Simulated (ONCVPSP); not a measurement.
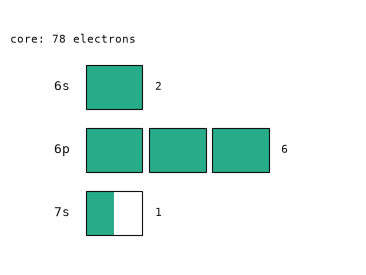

Figure 1. The valence shells of the reference configuration: a box for each of the 2l + 1 orbitals, shaded by the share of the shell that is filled, with the electron count at the right.

# Pseudopotential generation: Ra (part 1 of 2)

System: radium (Ra, Z = 88), core [Xe] 4f14 5d10, reference valence 6s2 6p6 7s1 (an ion of charge +1), valence charge 10.
Method: ONCV potential, PBE, fully relativistic, made with ONCVPSP 4.0.1.

**Input**
```
# ATOM AND REFERENCE CONFIGURATION
# atsym  z   nc   nv     iexc    psfile
  Ra 88.00   13    3        4      upf
#
#   n    l    f
    1    0    2.00
    2    0    2.00
    2    1    6.00
    3    0    2.00
    3    1    6.00
    3    2   10.00
    4    0    2.00
    4    1    6.00
    4    2   10.00
    4    3   14.00
    5    0    2.00
    5    1    6.00
    5    2   10.00
    6    0    2.00
    6    1    6.00
    7    0    1.00
#
# PSEUDOPOTENTIAL AND OPTIMIZATION
# lmax
    2
#
#   l,   rc,      ep,       ncon, nbas, qcut
    0    2.75    0.00    3    6    5.80
    1    2.20    0.00    4    7    4.40
    2    2.85    0.12    3    7    2.90
#
# LOCAL POTENTIAL
# lloc, lpopt,  rc(5),   dvloc0
    4    5    1.90    1.00
#
# VANDERBILT-KLEINMAN-BYLANDER PROJECTORs
# l, nproj, debl
    0    2    3.80
    1    2    3.50
    2    2    2.60
#
# MODEL CORE CHARGE
# icmod, fcfact, rcfact
    1    0.45    0.00
#
# LOG DERIVATIVE ANALYSIS
# epsh1, epsh2, depsh
   -3.00    5.00    0.02
#
# OUTPUT GRID
# rlmax, drl
    6.00    0.01
#
# TEST CONFIGURATIONS
# ncnf
    4
# nvcnf
#   n    l    f
    3
    6    0    2.00
    6    1    6.00
    7    0    2.00
#
    3
    6    0    2.00
    6    1    6.00
    7    0    0.00
#
    3
    6    0    2.00
    6    1    6.00
    7    0    1.50
#
    3
    6    0    2.00
    6    1    5.00
    7    0    2.00
#
```

Run as:
```bash
oncvpspr.x < Ra.dat > Ra.out
```

**Log (extracts)**
```
ONCVPSP  (Optimized Norm-Conservinng Vanderbilt PSeudopotential)
relativistic version 4.0.1

#   n    l    f        energy (Ha)
    1    0    2.00    -3.8229919D+03
    2    0    2.00    -7.0198699D+02
    2    1    6.00    -5.6269016D+02    -6.7575618D+02
    3    0    2.00    -1.7424358D+02
    3    1    6.00    -1.3663674D+02    -1.6237547D+02
    3    2   10.00    -1.1227110D+02    -1.1760537D+02
    4    0    2.00    -4.2895786D+01
    4    1    6.00    -3.1079073D+01    -3.7631258D+01
    4    2   10.00    -2.1408974D+01    -2.2625350D+01
    4    3   14.00    -1.0042168D+01    -1.0344582D+01
    5    0    2.00    -9.0778666D+00
    5    1    6.00    -5.6867684D+00    -7.1233215D+00
    5    2   10.00    -2.6547379D+00    -2.8585845D+00
    6    0    2.00    -1.4848589D+00
    6    1    6.00    -7.5992615D-01    -9.6842447D-01
    7    0    1.00    -2.8285577D-01

Reference configufation results
  iterations    24
  all-electron total energy (Ha)   -2.50500738D+04

Begin loop to  construct optimized pseudo wave functions
and semi-local pseudopoentials for all angular momenta

Calculating optimized projector #   1

 for l=   0

    Fraction of norm inside rc  0.962018
    Optimizing pswf for qcut=   5.81 a_B^-1,  ecut=  16.85 Ha
    Residual kinetic energy error=  5.83D-08 Ha

    Energy error per electron        Cutoff
         Ha          eV             Ha
         0.01000     0.27211        6.13
         0.00100     0.02721        8.25
         0.00010     0.00272        9.95
         0.00001     0.00027       11.13

Calculating optimized projector #   2

 for l=   0

    Fraction of norm inside rc  0.103409
    Optimizing pswf for qcut=   5.81 a_B^-1,  ecut=  16.85 Ha
    Residual kinetic energy error=  2.69D-09 Ha

    Energy error per electron        Cutoff
         Ha          eV             Ha
         0.01000     0.27211        5.18
         0.00100     0.02721        8.11
         0.00010     0.00272       10.30
         0.00001     0.00027       12.09

   Wellstate for l =  1  n =  9 kap= -2
     eigenvalue =   2.7401
     asymptotic potential =   3.2401
     half-point radius =  4.3758

Calculating optimized projector #   1

 for l=   1

    Fraction of norm inside rc  0.568138
    Optimizing pswf for qcut=   4.39 a_B^-1,  ecut=   9.66 Ha
    Residual kinetic energy error=  5.33D-04 Ha

    Energy error per electron        Cutoff
         Ha          eV             Ha
         0.01000     0.27211        6.24
         0.00100     0.02721        9.06
         0.00010     0.00272       23.69
         0.00001     0.00027       30.46

Calculating optimized projector #   2

 for l=   1

    Fraction of norm inside rc  0.083381
    Optimizing pswf for qcut=   4.39 a_B^-1,  ecut=   9.66 Ha
    Residual kinetic energy error=  4.42D-03 Ha

    Energy error per electron        Cutoff
         Ha          eV             Ha
         0.01000     0.27211        8.75
         0.00100     0.02721       16.21
         0.00010     0.00272       34.14
         0.00001     0.00027       40.59

   Wellstate for l =  1  n =  9 kap=  1
     eigenvalue =   2.5316

Calculating optimized projector #   1

 for l=   1

    Fraction of norm inside rc  0.711331
    Optimizing pswf for qcut=   4.39 a_B^-1,  ecut=   9.66 Ha
    Residual kinetic energy error=  8.08D-04 Ha

    Energy error per electron        Cutoff
         Ha          eV             Ha
         0.01000     0.27211        5.62
         0.00100     0.02721        9.47
         0.00010     0.00272       26.57
         0.00001     0.00027       32.84

Calculating optimized projector #   2

 for l=   1

    Fraction of norm inside rc  0.102176
    Optimizing pswf for qcut=   4.39 a_B^-1,  ecut=   9.66 Ha
    Residual kinetic energy error=  6.18D-03 Ha

    Energy error per electron        Cutoff
         Ha          eV             Ha
         0.01000     0.27211        8.95
         0.00100     0.02721       20.18
         0.00010     0.00272       38.05
         0.00001     0.00027       43.53

WARNING wellstate: moderately localized bound state found for n= 6 l=  2
WARNING scattering state with energy  0.05000000
WARNING will be used for the first projector

   Wellstate for l =  2  n =  7 kap= -3
     eigenvalue =   0.0500
     asymptotic potential =   0.5500
     half-point radius =  9.8180

   Wellstate for l =  2  n =  9 kap= -3
     eigenvalue =   2.6500
     asymptotic potential =   3.1500
     half-point radius =  5.0311

Calculating optimized projector #   1

 for l=   2

    Fraction of norm inside rc  0.161076
    Optimizing pswf for qcut=   2.90 a_B^-1,  ecut=   4.19 Ha
    Residual kinetic energy error=  5.30D-05 Ha

    Energy error per electron        Cutoff
         Ha          eV             Ha
         0.01000     0.27211        2.18
         0.00100     0.02721        3.18
         0.00010     0.00272        3.97
         0.00001     0.00027        6.41

Calculating optimized projector #   2

 for l=   2

    Fraction of norm inside rc  0.158966
    Optimizing pswf for qcut=   2.90 a_B^-1,  ecut=   4.19 Ha
    Residual kinetic energy error=  8.09D-02 Ha

    Energy error per electron        Cutoff
         Ha          eV             Ha
         0.01000     0.27211        5.37
         0.00100     0.02721        7.16
         0.00010     0.00272       13.65
         0.00001     0.00027       31.35

   Wellstate for l =  2  n =  6 kap=  2
     eigenvalue =   0.1200

   Wellstate for l =  2  n =  9 kap=  2
     eigenvalue =   2.3747

Calculating optimized projector #   1

 for l=   2

    Fraction of norm inside rc  0.398052
    Optimizing pswf for qcut=   2.90 a_B^-1,  ecut=   4.19 Ha
    Residual kinetic energy error=  1.24D-04 Ha

    Energy error per electron        Cutoff
         Ha          eV             Ha
         0.01000     0.27211        2.42
         0.00100     0.02721        3.41
         0.00010     0.00272        4.26
         0.00001     0.00027        7.50

Calculating optimized projector #   2

 for l=   2

    Fraction of norm inside rc  0.165253
    Optimizing pswf for qcut=   2.90 a_B^-1,  ecut=   4.19 Ha
    Residual kinetic energy error=  1.01D-01 Ha

    Energy error per electron        Cutoff
         Ha          eV             Ha
         0.01000     0.27211        5.36
         0.00100     0.02721        7.02
         0.00010     0.00272        9.86
         0.00001     0.00027       24.99

Construct Vanderbilt / Kleinmman-Bylander projectors

B matrix Hermiticity error, ll=  0  kap= -1
   1   2    9.6405D-05

  Orthonormal projector coefficients  5.3046E+00  6.1890E-01

B matrix Hermiticity error, ll=  1  kap= -2
   1   2    2.7361D-04

  Orthonormal projector coefficients  5.2771E+00  8.2428E-01

B matrix Hermiticity error, ll=  1  kap=  1
   1   2    3.2459D-04

  Orthonormal projector coefficients  4.9814E+00  9.3341E-01

B matrix Hermiticity error, ll=  2  kap= -3
   1   2   -7.9855D-05

  Orthonormal projector coefficients  2.6642E+00  4.8769E-01

B matrix Hermiticity error, ll=  2  kap=  2
   1   2    1.1361D-04

  Orthonormal projector coefficients  2.6206E+00  4.4242E-01

 Orthonormal scalar projector coefficients, l =  1
  5.1255E+00  8.9407E-01  1.7572E-02  2.0574E-03

 Orthonormal spin-orbit projector coefficients, l =  1
  7.3887E-01 -6.8274E-01  8.3907E-02 -1.5656E-02

 Orthonormal scalar projector coefficients, l =  2
  2.6442E+00  4.6838E-01  3.6307E-03  9.7935E-05

 Orthonormal spin-orbit projector coefficients, l =  2
  6.8950E-02 -6.6082E-02  3.3911E-02 -1.2667E-03

Model core correction analysis
  based on d2Exc/dn_idn_j

d2excae - all-electron derivatives

   -1.945480D-02   -1.461110D-02   -1.166281D-03
   -1.472599D-02   -1.432759D-02   -7.133417D-04
   -1.444742D-03   -1.273728D-03   -2.762685D-04

d2excps - pseudofunction derivatives with no core correction

   -3.557649D-02   -2.318966D-02   -2.878014D-03
   -2.334060D-02   -2.120240D-02   -1.544223D-03
   -3.241045D-03   -2.273378D-03   -5.829443D-04

rms 2nd derivative error    7.171826E-03

Polynomial model core charge

d2excps - pseudofunction derivatives with core correction

   -2.053278D-02   -1.750395D-02   -1.133968D-03
   -1.764427D-02   -1.884060D-02   -9.076884D-04
   -1.474413D-03   -1.592865D-03   -3.661587D-04

rms 2nd derivative error    2.069994E-03

Pseudoatom total energy  -24.276635

Diagnostic tests using Vanderbilt-Kleinman-Bylander pseudopotentials
  relativistic with J = L +/- 1/2 projectors

   l  kap   rcore       rmatch      e in        delta e    norm test   slope test

   0  -1   2.7635487   2.8474561  -1.4848589  -0.0000002   1.0001075   1.0001016
   0  -1   2.7635487   2.8474561  -0.2828558   0.0000012   1.0000235   1.0000158

   1  -2   2.2016276   2.2684738  -0.7599262  -0.0000043   1.0000515   1.0000707
   1   1   2.2016276   2.2684738  -0.9684245  -0.0000010   1.0000653   1.0000678
   1  -2   2.2016276   2.2684738   2.7400738   0.0000705   1.0003334   1.0003334
   1   1   2.2016276   2.2684738   2.6656026   0.0000725   1.0002957   1.0002957

   2  -3   2.8645408   2.9515145   0.0500000   0.0000146   1.0000654   1.0000654
   2   2   2.8645408   2.9515145  -0.2253381   0.0000052   1.0000430   1.0000430
   2  -3   2.8645408   2.9515145   2.6500000   0.0001226   1.0001700   1.0001700
   2   2   2.8645408   2.9515145   2.6326419   0.0001014   1.0001653   1.0001653

Diagnostic tests using Vanderbilt-Kleinman-Bylander pseudopotentials
  relativistic with scalar and spin-orbit non-local projectors

   l  kap   rcore       rmatch      e in        delta e    norm test   slope test

   0  -1   2.7635487   2.8474561  -1.4848589  -0.0000002   1.0001075   1.0001016
   0  -1   2.7635487   2.8474561  -0.2828558   0.0000012   1.0000235   1.0000158

   1  -2   2.2016276   2.2684738  -0.7599262  -0.0000490   1.0000508   0.9999140
   1   1   2.2016276   2.2684738  -0.9684245  -0.0000495   1.0000688   0.9999915
   1  -2   2.2016276   2.2684738   2.7400738   0.0000698   1.0003305   1.0003305
   1   1   2.2016276   2.2684738   2.6656026   0.0000657   1.0003032   1.0003032

   2  -3   2.8645408   2.9515145   0.0500000   0.0000013   1.0000578   1.0000578
   2   2   2.8645408   2.9515145  -0.2253381  -0.0000109   1.0000368   1.0000368
   2  -3   2.8645408   2.9515145   2.6500000   0.0001090   1.0001717   1.0001717
   2   2   2.8645408   2.9515145   2.6326419   0.0000874   1.0001664   1.0001664

Ghost test for J = L + 1/2

 Testing for bound ghosts
   n   l    E NL Schr. Eq   E Basis Diag.   E Cutoff

   1   0       -1.484859       -1.484851     16.91
   2   0       -0.282855       -0.275880     16.91

   2   1       -0.759930       -0.759715     45.92

   3   2       -0.219662       -0.216642     31.33

 Testing for highly-localized positive-energy ghosts
       l    <radius>/rc     E Basis Diag.   E Cutoff

       0        0.377083        2.867327     16.91  WARNING - GHOST(+)

       1        0.762983        5.610352     45.92  WARNING - GHOST(+)

Ghost test for J = L - 1/2

 Testing for bound ghosts
   n   l    E NL Schr. Eq   E Basis Diag.   E Cutoff

   1   0       -1.484859       -1.484851     16.91
   2   0       -0.282855       -0.275880     16.91

   2   1       -0.968425       -0.968385     45.92

   3   2       -0.231678       -0.229329     31.33

 Testing for highly-localized positive-energy ghosts
       l    <radius>/rc     E Basis Diag.   E Cutoff

       0        0.377083        2.867327     16.91  WARNING - GHOST(+)

Test configuration 0

   n   l kap    f        eae           eps        diff
   1   0  -1  2.0000-3822.99185699
   2   0  -1  2.0000 -701.98699233
   2   1  -2  4.0000 -562.69015994
   2   1   1  2.0000 -675.75617512
   3   0  -1  2.0000 -174.24358118
   3   1  -2  4.0000 -136.63673986
   3   1   1  2.0000 -162.37547444
   3   2  -3  6.0000 -112.27109512
   3   2   2  4.0000 -117.60536546
   4   0  -1  2.0000  -42.89578573
   4   1  -2  4.0000  -31.07907295
   4   1   1  2.0000  -37.63125807
   4   2  -3  6.0000  -21.40897433
   4   2   2  4.0000  -22.62535017
   4   3  -4  8.0000  -10.04216760
   4   3   3  6.0000  -10.34458217
   5   0  -1  2.0000   -9.07786656
   5   1  -2  4.0000   -5.68676841
   5   1   1  2.0000   -7.12332150
   5   2  -3  6.0000   -2.65473790
   5   2   2  4.0000   -2.85858448
   6   0  -1  2.0000   -1.48485893   -1.48485916   -2.37E-07
   6   1  -2  4.0000   -0.75992615   -0.75993043   -4.27E-06
   6   1   1  2.0000   -0.96842447   -0.96842545   -9.84E-07
   7   0  -1  1.0000   -0.28285577   -0.28285454    1.22E-06

    Total energies and differences
      AE_ref= -2.50500738E+04  AE_tst= -2.50500738E+04  dif=  0.00E+00
      PS_ref= -2.42766355E+01  PS_tst= -2.42766355E+01  dif= -2.13E-14
      PSP excitation error=  2.13E-14

Test configuration 1
```

(Continued in part 2.) Outcome of the run: generated, with a spurious state above the valence levels.

Time and hardware: the ONCVPSP run behind this took 5.4 s of wall time on one thread (processor not recorded).
